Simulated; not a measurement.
## What other settings do to the phonons of PbO (model cell, started as CsCl type)

Wanted: the effect of changed and faulty phonon settings on PbO (model cell, started as CsCl type).

Program: an electronic-structure code. Level of theory: DFT LDA, scalar-relativistic, plane waves, PAW. Results are calculated unless marked as measured.

The structure was built from a prototype and need not be the compound's stable phase.

### Step 1. The structure

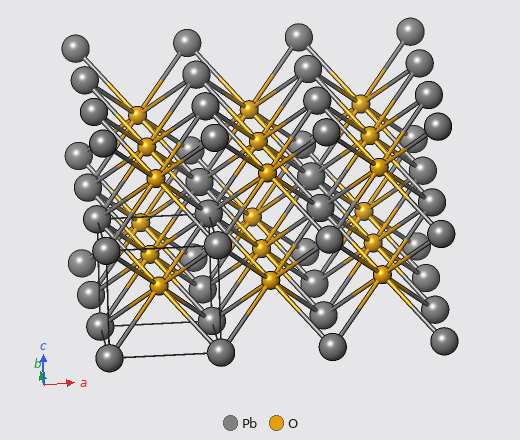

The cell as given, slightly off an axis (lead grey, oxygen orange). 3×3×2 cells are drawn. Some periodic images of atoms are drawn too.

### Step 2. Modes at Γ

The cell comes from relaxations at this level that are not shown. The zone centre comes first: it holds the modes that light can see, as far as symmetry allows. No field response is asked.

Contents of input.yaml:

```yaml
crystal:
  lattice:
    - [3.1241775346, 0.0, 0.0]
    - [0.0, 3.1241775346, 0.0]
    - [0.0, 0.0, 3.1241775346]
  atoms:
    - { symbol: Pb, position: [0.0, 0.0, 0.0] }
    - { symbol: O, position: [0.5, 0.5, 0.5] }
kpoints:
  mp_grid: { grid: [12, 12, 12] }
hamiltonian:
  xc: lda
scf:
  occupations: { method: fixed }
output:
  eigenvalues: true
phonons:
  method: dfpt
```

Launch:

```console
dft run input.yaml --threads 4 --pin off --max-ram 7168MiB --backend cpu --events-out ev --progress --plain --runs-dir out
```

Numbers of over 12 decimals in the logs are rounded to 6 here.

The program printed:

```text
Engine: dft, aarch64-unknown-linux-gnu
Pseudopotentials: kind: paw
Pseudopotential: Pb, paw, valence charge 14, recommended cutoff 420 eV (normal), Pb.paw
Pseudopotential: O, paw, valence charge 6, recommended cutoff 420 eV (normal), O.paw
Functional definition: SPW92
  exchange = slater_x
  correlation = pw_c
Crystal: 2 atoms, lattice volume = 30.493 Å³
Basis set: ecut = 420 eV, 619 PW (Γ), exchange–correlation on 48×48×48 points (8 copies of the dense FFT grid, shifted against one another)
Bands: 14, of which v1, the nominal top of the filled ones, is band 10 counted from 1 (9 counted from 0)
Symmetry: 48 space group operations
k-points: 196 of 1728 (irreducible under 8 space group operations, time reversal used)
Non-local potential: Pb, projectors of the file, l = 0: 2, l = 1: 2, l = 2: 2, l = 3: 2
Non-local potential: O, projectors of the file, l = 0: 2, l = 1: 2, l = 2: 1
PAW form: soft (Blöchl's): semilocal exchange-correlation on the pseudo side does not see the compensation charge
PAW frozen core: Pb, regenerated for the run's functional, and the local potential with it (the file was generated under x = pbe(κ = 0.804, μ = 0.219515), c = pbe(β = 0.066725))
PAW frozen core: O, regenerated for the run's functional, and the local potential with it (the file was generated under x = pbe(κ = 0.804, μ = 0.219515), c = pbe(β = 0.066725))
PAW one-centre angular grid: Pb, 590 points (default); XC on 64 Gauss nodes
PAW one-centre angular grid: O, 110 points (default); XC on 64 Gauss nodes
Initial density: superposition of atomic densities (neutral atoms: chi_scale 0, normalization atom), corrected by the library's trained network
Initial wavefunctions: pseudopotential atomic-orbital guess
Functional: x = slater, c = lda
SCF iter   1: F=—  HF=-12156.380078 eV  |F-HF|=—  |Δ(HF+E_count)|=         —  Δρ=1.33e-2  dr2=5.05e-2  ethr=1.77e-3  ⟨swp⟩=4.5  Hψ=13032  notcnv=0  defer=338
preconditioner: auto → none  [insulator: Δε(μ)=0.000 eV  Ē_g=18.000 eV  n_scr=6 (ndim 8)  ℏωp=30.1 eV  f_vac=0.000  ε∞_Penn≈3.8]
SCF iter   2: F=—  HF=-12156.380331 eV  |F-HF|=—  |Δ(HF+E_count)|=   2.53e-4  Δρ=1.43e-2  dr2=5.91e-2  ethr=2.53e-4  ⟨swp⟩=2.3  Hψ=5657  notcnv=0  defer=380
SCF iter   3: F=—  HF=-12156.367952 eV  |F-HF|=—  |Δ(HF+E_count)|=   1.24e-2  Δρ=2.07e-3  dr2=8.94e-4  ethr=2.53e-4  ⟨swp⟩=2.5  Hψ=3787  notcnv=0  defer=364
SCF iter   4: F=—  HF=-12156.367764 eV  |F-HF|=—  |Δ(HF+E_count)|=   1.88e-4  Δρ=3.37e-4  dr2=1.02e-5  ethr=4.47e-6  ⟨swp⟩=2.5  Hψ=5452  notcnv=0  defer=377
SCF iter   5: F=—  HF=-12156.367765 eV  |F-HF|=—  |Δ(HF+E_count)|=   8.52e-7  Δρ=1.07e-4  dr2=2.14e-6  ethr=5.11e-8  ⟨swp⟩=2.0  Hψ=4695  notcnv=0  defer=280
SCF iter   6: F=—  HF=-12156.367764 eV  |F-HF|=—  |Δ(HF+E_count)|=   8.21e-7  Δρ=5.09e-6  dr2=4.66e-9  ethr=1.07e-8  ⟨swp⟩=2.4  Hψ=4858  notcnv=0  defer=238
SCF iter   7: F=-12156.367764 eV  HF=-12156.367764 eV  |F-HF|=4.73e-11  |Δ(HF+E_count)|=  3.00e-10  Δρ=6.19e-7  dr2=7.45e-11  ethr=1.00e-12  ⟨swp⟩=8.2  Hψ=19561  notcnv=0
SCF 1 converged in 7 iterations: F = -12156.367764 eV  dr2 = 7.45e-11
  greatest PAW one-centre occupation: 0.982 electrons in one spin orbital (limit 2), on the Pb atom at site 0 (counted from 0), in its partial waves of l = 2
DFPT response loops at Γ: preconditioner auto → none (the input reference at scf.mixing.eps_inf says where Resta's filter doesn't serve); β = 0.50; Broyden in place of MSR1
SCF converged after 7 iterations
Free energy (F): -12156.367764 eV
Harris-Foulkes:  -12156.367764 eV  (|F-HF|=4.73e-11)
Internal energy: -12156.367764 eV  (E = F + TS)
E sigma→0 (E₀):  -12156.367764 eV
Fermi energy:    12.221643 eV
--- Per-component energies (eV) ---
  E_band       = 15.765409
  E_kinetic    = 461.272078
  E_local      = -1056.716742  (includes V_loc(G=0)·N_el)
  E_nonlocal   = 404.196988
  E_hartree    = 401.667166
  E_xc         = -293.197833
  E_vxc        = -228.573482  (∫ρ·V_xc dr)
  E_paw        = -10246.153195  (= ΣΔE_a)
  E_vpaw       = -367.750363  (= ΣTr[D̂ρ^β])
  E_aug_tail   = 0.002459  (compensation charges beyond the density's cutoff)
  E_ewald      = -1827.457893
  E_core_change = 0.019208  (= ΣΔE_core)
  E_smearing   = -0.000000  (= −TS)
  E_closure    = 0.000000  (closes the sum)
  Σ components = -12156.367764   (vs F -12156.367764, Δ=0.00e0)
--- Band table (eV; the first three rows and the last of 196) ---
  k-point 0: bands = [... 6 lower, 3.6696, 9.9713, 9.9713, 9.9713, 20.9754, 20.9754, 20.9754, 21.8757]
  k-point 1: bands = [... 6 lower, 3.5951, 9.9922, 10.0277, 10.0277, 19.6352, 20.9326, 20.9326, 21.9164]
  k-point 2: bands = [... 6 lower, 3.3906, 10.0713, 10.1847, 10.1847, 17.8543, 20.8000, 20.8000, 22.0375]
  k-point 195: bands = [... 6 lower, 8.9149, 9.5469, 9.5469, 9.5469, 12.5560, 12.5560, 12.5560, 25.6877]
--- Phonons (Γ-DFPT): 2 representative perturbations + reference, on 196 of 1728 k-points (Σ response iterations 7) ---
  k mesh reduced under 8 symmetry operations, with k and −k counted as one. Each operation leaves every solved perturbation unchanged. A smaller set is not used because it would not reduce the number of displacements times k-points to solve
  ASR residual: 4.007e-4 → 0.000e0 eV/Å²; symmetrization residual: 7.538e-8 eV/Å²
  ASR residual per site (eV/Å²): 4.01e-4 1.96e-4
  Γ frequencies (cm⁻¹): -207.93 -207.93 -207.93 0.00 0.00 0.00
  non-analytic LO–TO correction: not included (Born effective charges unavailable; polar crystals: no LO–TO splitting at Γ)
```

It took 5.2 s on 4 threads of Arm Neoverse V2, shared host; peak memory 0.54 GiB; 18 s of CPU time.

This step gave:

```yaml
gap_on_the_k_mesh: 0.07584 eV
volume_per_atom: 15.25 Å³
sum_rule_residual_before_enforcement: 4.01e-4 eV/Å²
point_group: m-3m
highest_optical_mode_at_the_zone_centre_no_lo_to_term: -207.9 cm⁻¹
lowest_optical_zone_centre_mode: -207.9 cm⁻¹
```

Without the LO-TO term. Patterns of degenerate modes are one choice out of their space. Modes at Γ, with each element's share of the kinetic energy (negative means imaginary):

```csv
mode,frequency (cm⁻¹),symmetry,Pb %,O %
1,-207.9,T1u,7,93
2,-207.9,T1u,7,93
3,-207.9,T1u,7,93
4,0.0,acoustic,93,7
5,0.0,acoustic,93,7
6,0.0,acoustic,93,7
```

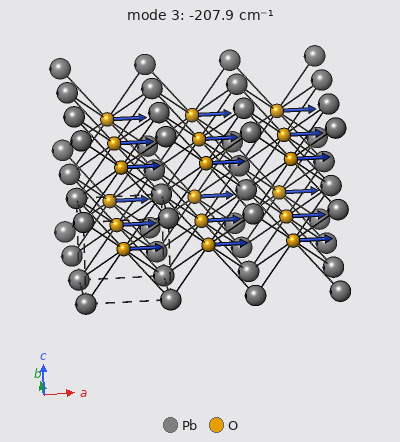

Displacement patterns of mode 3 at Γ; arrows are exaggerated. 3×3×2 cells are drawn. Some periodic images of atoms are drawn too.

Before it was imposed, the acoustic sum rule was missed by 4.0e-4 eV/Å². Small misses are needed for a sound result but don't prove that mesh and cutoff are converged. The lowest optical mode is imaginary, 207.9i cm⁻¹, so the energy falls along it.

### Step 3. Response at finite wavevector

Stability and thermal properties need the whole zone. Linear response on a 4×4×4 q mesh gives force constants as far as a supercell of that size would.

Edit input.yaml of step 2 so:

```diff
@@ -18 +18,8 @@
   method: dfpt
+  qmesh: [4, 4, 4]
+  temperatures: { t_max: 1000, t_step: 50 }
+  qpath:
+    path:
+      - [[0.0, 0.0, 0.0], [0.0, 0.5, 0.0], [0.5, 0.5, 0.0], [0.0, 0.0, 0.0], [0.5, 0.5, 0.5], [0.0, 0.5, 0.0]]
+      - [[0.5, 0.5, 0.5], [0.5, 0.5, 0.0]]
+    npoints: 10
```

The program printed:

```text
[...]
Crystal: 2 atoms, lattice volume = 30.493 Å³
Basis set: ecut = 420 eV, 619 PW (Γ), exchange–correlation on 48×48×48 points (8 copies of the dense FFT grid, shifted against one another)
Bands: 14, of which v1, the nominal top of the filled ones, is band 10 counted from 1 (9 counted from 0)
Symmetry: 48 space group operations
k-points: 84 of 1728
[...]
SCF iter   1: F=—  HF=-12156.380067 eV  |F-HF|=—  |Δ(HF+E_count)|=         —  Δρ=1.32e-2  dr2=4.95e-2  ethr=1.77e-3  ⟨swp⟩=4.5  Hψ=5581  notcnv=0  defer=142
[...]
SCF iter   8: F=-12156.367764 eV  HF=-12156.367764 eV  |F-HF|=1.82e-12  |Δ(HF+E_count)|=  1.82e-11  Δρ=1.99e-8  dr2=9.01e-14  ethr=1.00e-12  ⟨swp⟩=8.0  Hψ=7023  notcnv=0
SCF 1 converged in 8 iterations: F = -12156.367764 eV  dr2 = 9.01e-14
[...]
k-points: 196 of 1728 (irreducible under 8 space group operations, time reversal used)
[...]
iter 1 solved again at ethr=8.65e-8 eV; its pass at ethr=3.10e-3 eV (dr2=1.73e-5 eV) is discarded
SCF iter   1: F=—  HF=-12156.367763 eV  |F-HF|=—  |Δ(HF+E_count)|=         —  Δρ=3.04e-7  dr2=1.51e-11  ethr=8.65e-8  ⟨swp⟩=3.6  Hψ=21411  notcnv=0  defer=375
eigensolver tolerance schedule: the retry pair's looser diagonalisation over-reported the residual by 1144331.64 of it (diagonalisation noise at an unbounded share of the residual, at the tolerance the schedule requests for it); recorded, not acted on — ethr = c·dr2/N_el stays at c = 1.0e-1
[...]
SCF iter   2: F=—  HF=-12156.367764 eV  |F-HF|=—  |Δ(HF+E_count)|=   1.28e-6  Δρ=4.91e-7  dr2=5.77e-11  ethr=1.00e-12  ⟨swp⟩=8.2  Hψ=15134  notcnv=0
SCF iter   3: F=-12156.367764 eV  HF=-12156.367764 eV  |F-HF|=3.64e-12  |Δ(HF+E_count)|=  1.46e-11  Δρ=1.44e-7  dr2=3.53e-12  ethr=1.00e-12  ⟨swp⟩=1.0  Hψ=6272  notcnv=0
SCF 2 converged in 3 iterations: F = -12156.367764 eV  dr2 = 3.53e-12
NSCF: frozen V_eff on 196 k-points
[...]
phonons: the run's symmetry doesn't show that the Born effective charges vanish, and it interpolates frequencies without the dipole-dipole term. In a polar insulator or semiconductor they then lack LO-TO splitting, and the branches near Gamma, sound speeds, density of states, thermodynamics and thermal conductivity can be off. Where the input admits it, phonons.dielectric: true or phonons.non_analytic_term supplies t [...]
[...]
DFPT response loops at q = (0, 0, 0.25) (fractional): preconditioner auto → Resta (q_TF=auto, 2.543 Å⁻¹)  ε∞=28.1 (no band partly filled); β = 1.00, the filter's whole step (`scf.mixing.beta` (0.50) is not read by the response loops at its default; to damp them type it under 1.00, their step now; it binds the ground state too); Broyden in place of MSR1
[...]
SCF converged after 8 iterations
Free energy (F): -12156.367764 eV
[...]
Internal energy: -12156.367764 eV  (E = F + TS)
E sigma→0 (E₀):  -12156.367764 eV
Fermi energy:    12.221645 eV
[...]
--- Band table (eV; the first three rows and the last of 84) ---
  k-point 0: bands = [... 6 lower, 3.6696, 9.9713, 9.9713, 9.9713, 20.9754, 20.9754, 20.9754, 21.8757]
  k-point 1: bands = [... 6 lower, 3.5951, 9.9923, 10.0277, 10.0277, 19.6352, 20.9326, 20.9326, 21.9164]
  k-point 2: bands = [... 6 lower, 3.3906, 10.0713, 10.1847, 10.1847, 17.8543, 20.8000, 20.8000, 22.0375]
  k-point 83: bands = [... 6 lower, 8.9149, 9.5469, 9.5469, 9.5469, 12.5560, 12.5560, 12.5560, 25.6877]
--- Phonons (Γ-DFPT): 2 representative perturbations + reference (Σ response iterations 7) ---
  ASR residual: 2.664e-5 → 0.000e0 eV/Å²; symmetrization residual: 1.087e-6 eV/Å²
  ASR residual per site (eV/Å²): 2.66e-5 1.03e-5
  Γ frequencies (cm⁻¹): -207.93 -207.93 -207.93 0.00 0.00 0.00
--- Phonons (arbitrary-q DFPT): 10 irreducible q on the 4×4×4 mesh ---
  q = [0.0000, 0.0000, 0.0000] (star 1, of the zone-centre solve; hermiticity 9.20e-7, symmetrization 4.73e-12): -207.93 -207.93 -207.93 -0.00 0.00 0.00
  q = [0.0000, 0.0000, 0.2500] (star 6, 4 solved perturbations in 1848 linear systems a pass and spin channel, the states on 588 of 1728 k-point pairs; hermiticity 6.88e-7, symmetrization 3.69e-14): -111.16 -111.16 44.51 44.51 107.67 344.61
[...]
q = [0.0000, 0.2500, -0.5000] (star 12, 6 solved perturbations on 588 of 1728 k-point pairs; hermiticity 4.11e-7, symmetrization 2.32e-14): -71.15 50.55 58.77 62.97 138.01 263.04
[...]
sum rule: each row above includes the acoustic sum rule's correction from the zone centre's row sums; it moved no ω² by more than (0.42 cm⁻¹)²
  mesh force constants: q→R imaginary residual 2.16e-18; ASR residual 2.664e-5 → 0.000e0 eV/Å²; symmetrization residual 4.441e-15 eV/Å²
  interpolated dispersion: 62 rows × 6 modes
  density of states and harmonic sums: on the 20×20×20 q-mesh, interpolated from the force constants of a 4×4×4 supercell (no non-analytic term)
  largest difference from the sums on the solved wave vectors: F 9.14e-2 eV, S 1.26e-4 and C_V 3.43e-5 eV/K
  zero-point energy: 0.036268 eV/cell   skipped modes (ω ≤ 0): 541, of them read as no rigid motion or as one in doubt: 538 (1.898e0 modes/cell left out, lowest -207.93 cm⁻¹)   left out of the sums: 3.16e-1 of the cell's modes: C_V's classical limit lies that fraction below 3 k_B per atom; for a crystal, a wire or a layer, F and S can be off by more, and a phonons.interpolated_qmesh denser along its periods is the remedy for the sampling
```

Elapsed: 2.4 min, on 4 threads; peak memory 1.3 GiB.

This step gave:

| Property | Result |
| --- | --- |
| sum-rule residual before enforcement | 2.66e-5 eV/Å² |
| lowest frequency on the path | -207.9 cm⁻¹ |
| highest frequency on the path or at a solved wavevector | 383.9 cm⁻¹ |
| lowest mode on the q mesh (acoustic modes at Γ apart) | -207.9 cm⁻¹ |

Frequencies (cm⁻¹) solved at each irreducible wavevector; negative means imaginary. Frequencies by wavevector, by row:

```csv
q in reciprocal lattice units,star,mode 1,mode 2,mode 3,mode 4,mode 5,mode 6
0 0 0,1,-207.9,-207.9,-207.9,0,0,0
0 0 0.25,6,-111.2,-111.2,44.5,44.5,107.7,344.6
0 0 -0.5,3,-62.3,-62.3,137.5,137.5,150.9,367.7
0 0.25 0.25,12,-177.3,-94.7,47.6,93.4,101.7,307.2
0 0.25 -0.5,12,-71.2,50.5,58.8,63,138,263
0 -0.5 -0.5,3,-205.8,-205.8,-129,-79.6,120.7,120.7
0.25 0.25 0.25,8,31.4,31.4,65,146.7,146.7,218.6
0.25 0.25 -0.5,12,-158.3,-31.2,54.6,130,202,236.4
0.25 -0.5 -0.5,6,48.7,97,97,192.5,192.5,208.9
-0.5 -0.5 -0.5,1,101.3,101.3,101.3,281.1,281.1,281.1
```

Symmetry leaves 10 wavevectors to solve. The lowest mode among them, the acoustic zeros apart, lies at Γ and is imaginary, 207.9i cm⁻¹, so the energy falls along it.

### Step 4. Test: the unrelaxed cell

The change under test: the unrelaxed cell. Away from rest the second derivatives are not those of a minimum. Against the base run the input also has a 2×2×2 q mesh and a cap on SCF iterations.

Edit input.yaml of step 3 so:

```diff
@@ -2,5 +2,5 @@
   lattice:
-    - [3.1241775346, 0.0, 0.0]
-    - [0.0, 3.1241775346, 0.0]
-    - [0.0, 0.0, 3.1241775346]
+    - [3.1103, 0.0, 0.0]
+    - [0.0, 3.1103, 0.0]
+    - [0.0, 0.0, 3.1103]
   atoms:
@@ -14,2 +14,3 @@
   occupations: { method: fixed }
+  max_iter: 80
 output:
@@ -18,3 +19,3 @@
   method: dfpt
-  qmesh: [4, 4, 4]
+  qmesh: [2, 2, 2]
   temperatures: { t_max: 1000, t_step: 50 }
```

The program printed:

```text
[...]
Crystal: 2 atoms, lattice volume = 30.089 Å³
Basis set: ecut = 420 eV, 619 PW (Γ), exchange–correlation on 48×48×48 points (8 copies of the dense FFT grid, shifted against one another)
Bands: 14, of which v1, the nominal top of the filled ones, is band 10 counted from 1 (9 counted from 0)
Symmetry: 48 space group operations
k-points: 84 of 1728
[...]
SCF iter   1: F=—  HF=-12156.377680 eV  |F-HF|=—  |Δ(HF+E_count)|=         —  Δρ=1.34e-2  dr2=5.06e-2  ethr=1.77e-3  ⟨swp⟩=4.5  Hψ=5583  notcnv=0  defer=141
[...]
SCF iter   8: F=-12156.365666 eV  HF=-12156.365666 eV  |F-HF|=1.46e-11  |Δ(HF+E_count)|=  1.91e-10  Δρ=1.49e-7  dr2=6.87e-12  ethr=1.00e-12  ⟨swp⟩=8.1  Hψ=8066  notcnv=0
SCF 1 converged in 8 iterations: F = -12156.365666 eV  dr2 = 6.87e-12
[...]
k-points: 196 of 1728 (irreducible under 8 space group operations, time reversal used)
[...]
SCF iter   3: F=-12156.365666 eV  HF=-12156.365666 eV  |F-HF|=5.46e-12  |Δ(HF+E_count)|=  1.82e-11  Δρ=1.21e-7  dr2=2.21e-12  ethr=1.00e-12  ⟨swp⟩=1.0  Hψ=6272  notcnv=0
SCF 2 converged in 3 iterations: F = -12156.365666 eV  dr2 = 2.21e-12
[...]
SCF converged after 8 iterations
Free energy (F): -12156.365666 eV
[...]
Internal energy: -12156.365666 eV  (E = F + TS)
E sigma→0 (E₀):  -12156.365666 eV
Fermi energy:    12.489473 eV
[...]
--- Band table (eV; the first three rows and the last of 84) ---
  k-point 0: bands = [... 6 lower, 3.9202, 10.1628, 10.1628, 10.1628, 21.3341, 21.3341, 21.3341, 22.1686]
  k-point 1: bands = [... 6 lower, 3.8404, 10.1873, 10.2207, 10.2207, 19.9677, 21.2897, 21.2897, 22.2072]
  k-point 2: bands = [... 6 lower, 3.6221, 10.2761, 10.3811, 10.3811, 18.1758, 21.1515, 21.1515, 22.3220]
  k-point 83: bands = [... 6 lower, 9.2495, 9.7424, 9.7424, 9.7424, 12.7835, 12.7835, 12.7835, 26.0492]
[...]
ASR residual: 1.045e-4 → 0.000e0 eV/Å²; symmetrization residual: 1.058e-8 eV/Å²
  ASR residual per site (eV/Å²): 1.05e-4 1.01e-4
  Γ frequencies (cm⁻¹): -205.49 -205.49 -205.49 0.00 0.00 0.00
--- Phonons (arbitrary-q DFPT): 4 irreducible q on the 2×2×2 mesh ---
[...]
interpolated dispersion: 62 rows × 6 modes
[...]
```

Wall time 27 s (4 threads); peak memory 0.73 GiB.

The run finished. A setting was moved off its sound value on purpose, so it serves as a test and not as the result.

The fault put into the input: phonons at the unrelaxed input cell.

[end of part 1 of 2]

[Logs are printed without paths, hosts, clocks, repeated set-up lines and the standing remarks that a program may print on its own settings, such as how far it seeks lower states.]

[Hosts, paths, dates, database ids (printed as entryN), source tags and the programs' standing remarks are cut or masked in the printed files.]
